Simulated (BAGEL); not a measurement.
# B2PH3SO (SMILES B1OBSP1): levels of theory compared

Wanted: a comparison of 4 runs (B3LYP/6-31G*, B3LYP/def2-SVP, PBE0/def2-SVP, RI-MP2/def2-SVP) of B2PH3SO. 

The results are computed with BAGEL 1.2.2.

### 1 Starting point

B2PH3SO has 8 atoms, charge 0, and is taken as a singlet. SMILES: `B1OBSP1`. Geometry: relaxed at PBE0-D4/def2-TZVP. This is one conformer, not always the lowest.

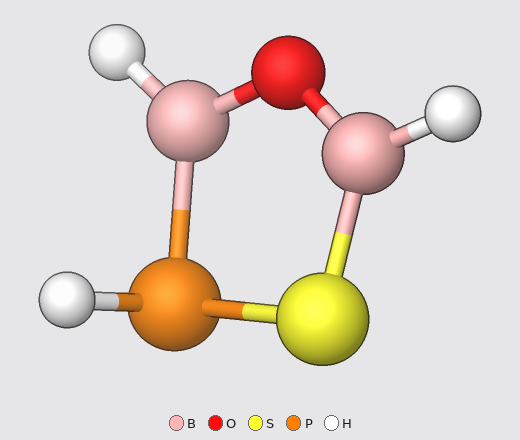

The structure, seen from a chosen angle (boron pink, oxygen red, sulfur yellow, phosphorus orange, hydrogen white).

### 2 The energy at B3LYP/6-31G(d) (density fitting with qzvpp-jkfit, spherical functions) (run 1)

input.json reads:

```json
{ "bagel": [

{
  "title": "molecule",
  "basis": "6-31gs.json",
  "df_basis": "qzvpp-jkfit",
  "angstrom": "true",
  "geometry": [
    { "atom": "B", "xyz": [      -0.543500,       0.925000,       0.366900 ] },
    { "atom": "O", "xyz": [       0.785500,       0.716800,       0.574000 ] },
    { "atom": "B", "xyz": [       1.403800,      -0.345600,      -0.052500 ] },
    { "atom": "S", "xyz": [       0.410500,      -1.417600,      -1.096800 ] },
    { "atom": "P", "xyz": [      -1.355800,      -0.225200,      -0.950400 ] },
    { "atom": "H", "xyz": [      -1.118600,       1.785400,       0.962000 ] },
    { "atom": "H", "xyz": [       2.569500,      -0.536500,       0.094500 ] },
    { "atom": "H", "xyz": [      -2.059300,      -0.959600,       0.046400 ] }
  ]
},

{ "title": "ks", "xc_func": "b3lyp", "charge": 0 },

{ "title": "print", "file": "orbitals.molden", "orbitals": "true" }

]}
```

The basis set 6-31G* is read from a file made from the Basis Set Exchange's data (not shown).

Started as:

```bash
$ BAGEL_NUM_THREADS=1 BAGEL input.json > input.out
```

The log of the run:

```text
* using 1 threads per process

  ===============================================================
  ===============================================================

  *** Geometry ***

  { "atom" : "B", "xyz" : [     -1.027066,      1.747997,      0.693341 ] },
  { "atom" : "O", "xyz" : [      1.484380,      1.354556,      1.084703 ] },
  { "atom" : "B", "xyz" : [      2.652798,     -0.653089,     -0.099211 ] },
[... 4 lines of this table left out ...]
  { "atom" : "H", "xyz" : [     -3.891513,     -1.813381,      0.087683 ] },

  Number of auxiliary basis functions:      537

  Since a DF basis is specified, we compute 2- and 3-index integrals:
    o Being stored without compression. Storage requirement is 0.030 GB

  Number of basis functions:       84
  Number of electrons      :       52

    * METHOD: MOLECULE                             0.29

  *** Kohn-Sham DFT ***

    * Removing 16309 points whose weight is below 1.00e-10
    * Grid points: 102939

  === Nuclear Repulsion ===
   247.7696451636

       - DIIS with orbital gradients will be used.

  === KS iteration (b3lyp / 6-31gs.json) ===
      0       -840.42214486          0.12619465           0.40
      1       -835.61636111          0.15907939           0.39
      2       -837.54826160          0.16325257           0.39
[... 17 lines of this table left out ...]
     20       -866.38943753          0.00000000           0.39
    * SCF iteration converged.

    * Permanent dipole moment:
           (    0.264576,    -0.149942,    -0.347866) a.u.

    * METHOD: KS                                   8.68

    * METHOD: PRINT                                0.01

  ===============================================================
```

Run time: 9.3 s. Hardware: 1 thread of Arm Neoverse V2, shared host; peak memory 0.43 GiB.

### 3 A single-point energy at B3LYP/def2-SVP (density fitting with qzvpp-jkfit) (run 2)

dft.json reads:

```json
{ "bagel" : [

{
  "title" : "molecule",
  "basis" : "svp",
  "df_basis" : "qzvpp-jkfit",
  "angstrom" : true,
  "geometry" : [
    { "atom" : "B", "xyz" : [      -0.543500,       0.925000,       0.366900 ] },
    { "atom" : "O", "xyz" : [       0.785500,       0.716800,       0.574000 ] },
    { "atom" : "B", "xyz" : [       1.403800,      -0.345600,      -0.052500 ] },
    { "atom" : "S", "xyz" : [       0.410500,      -1.417600,      -1.096800 ] },
    { "atom" : "P", "xyz" : [      -1.355800,      -0.225200,      -0.950400 ] },
    { "atom" : "H", "xyz" : [      -1.118600,       1.785400,       0.962000 ] },
    { "atom" : "H", "xyz" : [       2.569500,      -0.536500,       0.094500 ] },
    { "atom" : "H", "xyz" : [      -2.059300,      -0.959600,       0.046400 ] }
  ]
},

{ "title" : "ks", "xc_func" : "b3lyp" },

{ "title" : "print", "file" : "orbitals.molden", "orbitals" : true }

]}
```

Started as:

```bash
$ BAGEL_NUM_THREADS=1 BAGEL dft.json > dft.out
```

The log of the run:

```text
* using 1 threads per process

  ===============================================================
  ===============================================================

  *** Geometry ***

  { "atom" : "B", "xyz" : [     -1.027066,      1.747997,      0.693341 ] },
  { "atom" : "O", "xyz" : [      1.484380,      1.354556,      1.084703 ] },
  { "atom" : "B", "xyz" : [      2.652798,     -0.653089,     -0.099211 ] },
[... 4 lines of this table left out ...]
  { "atom" : "H", "xyz" : [     -3.891513,     -1.813381,      0.087683 ] },

  Number of auxiliary basis functions:      537

  Since a DF basis is specified, we compute 2- and 3-index integrals:
    o Being stored without compression. Storage requirement is 0.037 GB

  Number of basis functions:       93
  Number of electrons      :       52

    * METHOD: MOLECULE                             0.28

  *** Kohn-Sham DFT ***

    * Removing 16309 points whose weight is below 1.00e-10
    * Grid points: 102939

  === Nuclear Repulsion ===
   247.7696451636

       - DIIS with orbital gradients will be used.

  === KS iteration (b3lyp / svp) ===
      0       -840.51400961          0.10161802           0.45
      1       -831.34341440          0.15618566           0.44
      2       -839.92225108          0.13488233           0.44
[... 17 lines of this table left out ...]
     20       -866.10853598          0.00000000           0.43
    * SCF iteration converged.

    * Permanent dipole moment:
           (    0.301587,    -0.066212,    -0.242464) a.u.

    * METHOD: KS                                   9.69

    * METHOD: PRINT                                0.01

  ===============================================================
```

Wall time 10 s (1 thread of Arm Neoverse V2, shared host); peak memory 0.47 GiB.

Run 3 isn't shown in full; the table further down has it.

### 4 The energy at RI-MP2/def2-SVP (density fitting with qzvpp-jkfit) (run 4)

mp2.json reads:

```json
{ "bagel": [

{
  "title": "molecule",
  "basis": "svp",
  "df_basis": "qzvpp-jkfit",
  "angstrom": true,
  "geometry": [
    { "atom": "B", "xyz": [   -0.543500,    0.925000,    0.366900 ] },
    { "atom": "O", "xyz": [    0.785500,    0.716800,    0.574000 ] },
    { "atom": "B", "xyz": [    1.403800,   -0.345600,   -0.052500 ] },
    { "atom": "S", "xyz": [    0.410500,   -1.417600,   -1.096800 ] },
    { "atom": "P", "xyz": [   -1.355800,   -0.225200,   -0.950400 ] },
    { "atom": "H", "xyz": [   -1.118600,    1.785400,    0.962000 ] },
    { "atom": "H", "xyz": [    2.569500,   -0.536500,    0.094500 ] },
    { "atom": "H", "xyz": [   -2.059300,   -0.959600,    0.046400 ] }
  ]
},
{ "title": "hf" },
{ "title": "mp2", "ncore": 13 }

]}
```

Started as:

```bash
$ BAGEL_NUM_THREADS=1 BAGEL mp2.json > mp2.out
```

The log of the run:

```text
* using 1 threads per process

  ===============================================================
  ===============================================================

  *** Geometry ***

  { "atom" : "B", "xyz" : [     -1.027066,      1.747997,      0.693341 ] },
  { "atom" : "O", "xyz" : [      1.484380,      1.354556,      1.084703 ] },
  { "atom" : "B", "xyz" : [      2.652798,     -0.653089,     -0.099211 ] },
[... 4 lines of this table left out ...]
  { "atom" : "H", "xyz" : [     -3.891513,     -1.813381,      0.087683 ] },

[... 23 lines left out ...]
    * SCF iteration converged.
[... 1 line left out ...]
    * Permanent dipole moment:
[... 2 lines left out ...]
    * METHOD: HF                                   1.83

  *** RHF ***

  === Nuclear Repulsion ===
   247.7696451636

      * DIIS with orbital gradients will be used.

  === RHF iteration (svp) ===
      0       -864.04593201          0.00000000           0.10
    * SCF iteration converged.

    * Permanent dipole moment:
           (    0.269061,    -0.199918,    -0.378139) a.u.

  === DF-MP2 calculation ===

    * freezing 13 orbitals
    * 3-index integral transformation done
    * assembly done

      MP2 correlation energy:   -0.5790932724      0.06

      MP2 total energy:       -864.6250252838

    * METHOD: MP2                                  0.28

  ===============================================================
```

Wall time 2.5 s (1 thread of Arm Neoverse V2, shared host); peak memory 0.15 GiB.

### 5 Overview of the runs

```csv
run,level,frozen core orbitals,energy (Eh),dipole moment (D),HOMO energy (eV),LUMO energy (eV),wall time
1,"B3LYP/6-31G* (density fitting with qzvpp-jkfit, spherical functions)",–,-866.389438,1.17,-7.15,-1.51,9.3 s
2,B3LYP/def2-SVP (density fitting with qzvpp-jkfit),–,-866.108536,1.00,-7.18,-1.64,10 s
3,PBE0/def2-SVP (density fitting with qzvpp-jkfit),–,-865.651846,1.09,-7.47,-1.52,10 s
4,RI-MP2/def2-SVP (density fitting with qzvpp-jkfit),13,-864.625025,–,–,–,2.5 s
```

### 6 Outcome

| quantity | value |
| --- | --- |
| run 4: total energy | -864.62503 Eh |
| run 4: correlation energy (13 core orbitals frozen) | -579.1 mEh |

Over runs 1, 2, 3 the dipole moment (its size) runs from 1.00 D (B3LYP/def2-SVP) to 1.17 D (B3LYP/6-31G*). Over runs 1, 2, 3 the HOMO–LUMO gap runs from 5.54 eV (B3LYP/def2-SVP) to 5.95 eV (PBE0/def2-SVP). Totals of different functionals can't be ranked against each other. All runs together took 32 s, the longest 10 s.
